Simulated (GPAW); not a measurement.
# Carbon nanotube (4, 4); one C replaced by Al: one junction, three ways to compute it

The conductance of a carbon nanotube (4, 4); one C replaced by Al at zero bias, for electrons of each energy, on one geometry (GPAW), by PBE and SZP basis; PBE and SZ basis; LDA and SZP basis. SZ, SZP and DZP are atomic-orbital bases of growing size. The atoms stand where they were built, without relaxation. Both spins are treated alike.

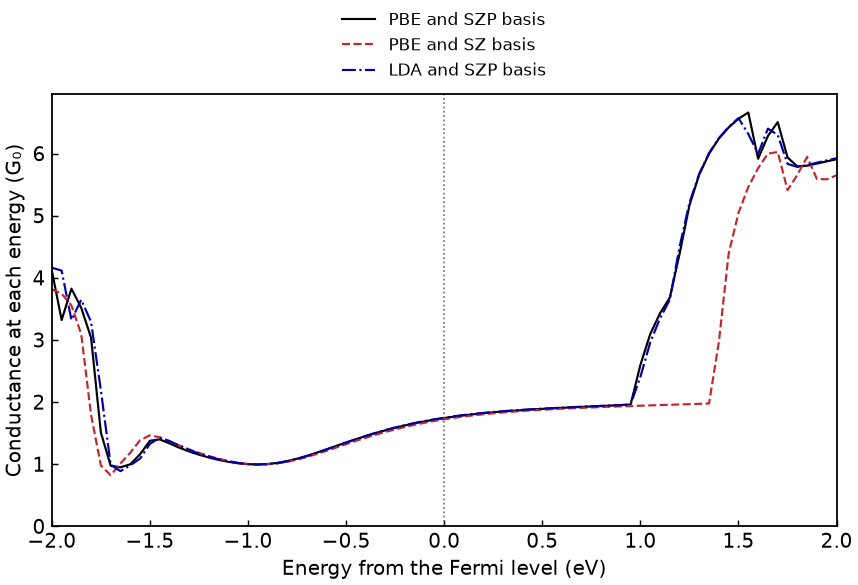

| run | conductance at the Fermi level (G₀ = 2e²/h) |
| --- | --- |
| PBE and SZP basis | 1.74 |
| PBE and SZ basis | 1.72 |
| LDA and SZP basis | 1.75 |

At the Fermi level the conductances lie within 2 % of each other. The largest difference from the first one anywhere in the window is 4.0 G₀.

Measured cost of this study's runs, whether or not they are used above (GPAW, transmission, AlC191, 192 atoms, k-mesh 1×1×3, transverse mesh 1×1), all on 1 thread of Intel Xeon Platinum 8488C (Sapphire Rapids), shared host:

| level | basis | wall time |
| --- | --- | --- |
| PBE, LCAO | szp(dzp) | 27 min |
| PBE, LCAO | sz(dzp) | 4.8 min |
| LDA, LCAO | szp(dzp) | 26 min |
